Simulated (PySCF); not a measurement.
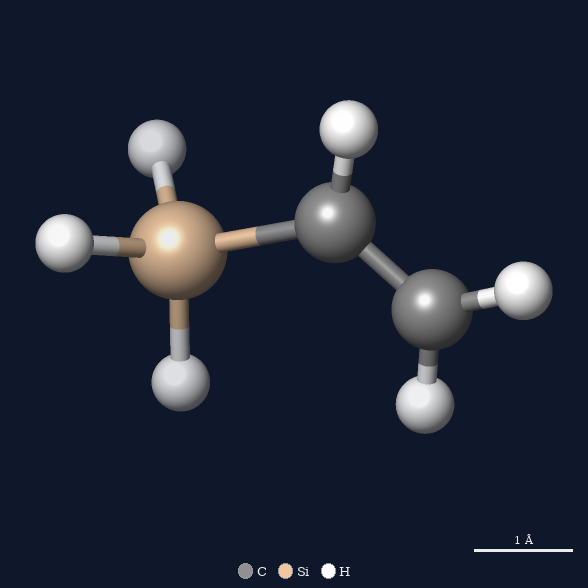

Rendered structure (ball-and-stick style). Every bond is drawn as one stick, whatever its order.

The geometry was computed by an optimisation with PBE0-D3(BJ)/def2-SVP. No frequency run is at hand to confirm it as a minimum.

Q: What is the molecular formula?

A: C₂H₆Si, 9 atoms: 2 carbon, 6 hydrogen and 1 silicon.

Q: How many sets of symmetry-equivalent atoms are there?

A: 8: 1 C, 1 C, 1 Si, 1 H, 1 H, 1 H, 2 H, 1 H.

Q: Give the symmetry (Schoenflies symbol).

A: Cs.

Q: Describe its rings.

A: It has no ring.

Run time: the PBE0-D3(BJ)/def2-SVP geometry optimisation behind this (9 atoms in its input) needed 5.6 s of wall time on one thread (processor not recorded).
